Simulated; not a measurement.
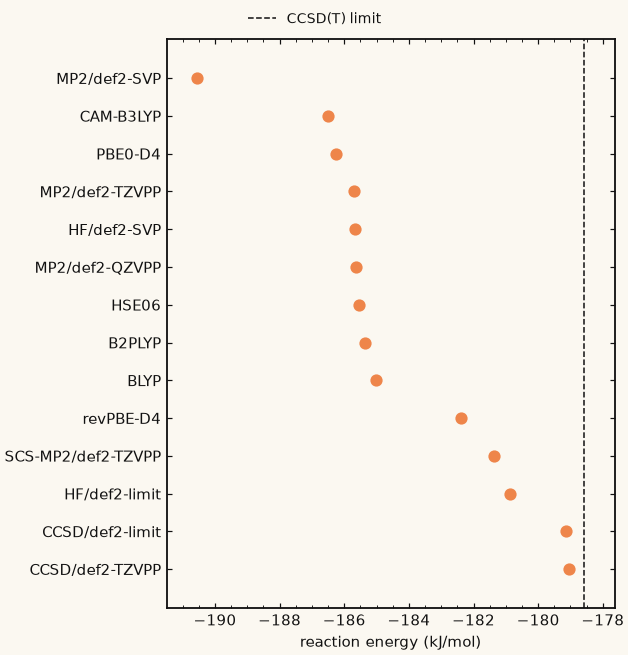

Electronic reaction energy of BSiH₃S (B1[SiH2]S1) + C₂H₇N (CCN) → BSiNH₄S (NB1[SiH2]S1) + C₂H₆ (CC) (SMILES in brackets) at several levels (functionals in def2-TZVPP unless a basis is named), isolated molecules at PBE0-D4 triple-zeta geometries, minima by their frequencies, no zero-point or thermal terms. The line is frozen-core CCSD(T) at the basis limit (MP2 extrapolated from triple and quadruple zeta, plus CCSD(T) less MP2 in a smaller set). B2PLYP holds a correlation term that converges slowly with the basis, so part of the distance to the limit is basis error. No dispersion term is added to CAM-B3LYP, HSE06, B2PLYP and BLYP. The distance of MP2/def2-SVP, MP2/def2-TZVPP, HF/def2-SVP, MP2/def2-QZVPP, SCS-MP2/def2-TZVPP and CCSD/def2-TZVPP to the limit includes basis error.

Q: What range do the values span, the line included?

A: From −190.5 kJ/mol (MP2/def2-SVP) to −178.6 kJ/mol (CCSD(T) limit).

Q: Which level comes closest to the line (CCSD(T) limit), and which misses most?

A: Closest CCSD/def2-TZVPP (−179.0 kJ/mol), against −178.6 kJ/mol; farthest MP2/def2-SVP (−190.5 kJ/mol).
